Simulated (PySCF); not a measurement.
## Electronic structure of C6H8 (SMILES CC=C=C=CC) in real space

```csv
atom,x (Å),y (Å),z (Å)
C,-3.0224,-0.2256,0.2183
C,-1.8266,0.6498,0.4150
C,-0.5877,0.2262,0.3414
C,0.5866,-0.2177,0.2642
C,1.8241,-0.6457,0.1919
C,3.0242,0.2231,0.3906
H,-2.7240,-1.2496,0.0077
H,-3.6273,0.1458,-0.6101
H,-3.6457,-0.2145,1.1132
H,-2.0257,1.6929,0.6303
H,2.0182,-1.6898,-0.0234
H,3.6531,0.2041,-0.5007
H,2.7310,1.2496,0.5958
H,3.6217,-0.1491,1.2236
```

Geometry: GFN2-xTB.

Method: PBE0/pcSseg-1, SCF density, gas phase, non-relativistic (PySCF 2.14.0).

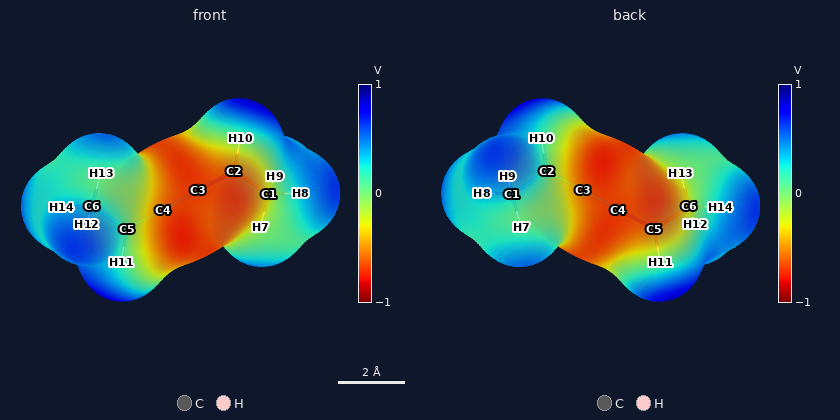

Figure 1. The electrostatic potential painted on the density surface at 0.002 e/bohr³, seen from the front and from behind; the colour scale runs from red (negative) to blue (positive).

### Where is the surface potential most negative and most positive?

The most negative region (about −0.8 V) lies over C2, C3, C4 and C5, the most positive (about +0.8 V) over H10 and H11.

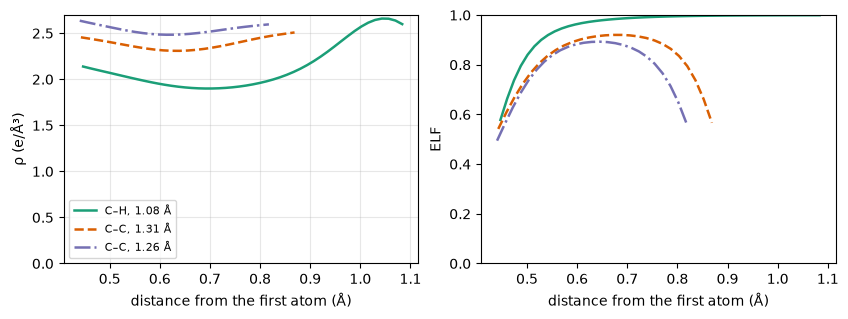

Figure 2. Total electron density and ELF along straight lines between neighbouring atoms. The curves leave out the atomic cores.

### Compare the contacts.

C–H (1.08 Å): the density is about 2 e/Å³ at the midpoint; the ELF climbs to about 1 towards the hydrogen, as it does in any bond to H: an ordinary covalent bond to hydrogen.
C–C (1.31 Å): ρ at the midpoint is about 2.3 e/Å³; the ELF peaks at about 0.90 between the atoms: a short, multiple covalent bond.
C–C (1.26 Å): the density is about 2.5 e/Å³ at the midpoint; the ELF peaks at about 0.90 between the atoms: a short, multiple covalent bond.

Timing: the PBE0/pcSseg-1 NMR shielding run behind this (14 atoms in its input) needed 19 s (wall time) on one thread of Arm Neoverse V1, with a peak memory of 0.69 GiB. The host was shared with other jobs.
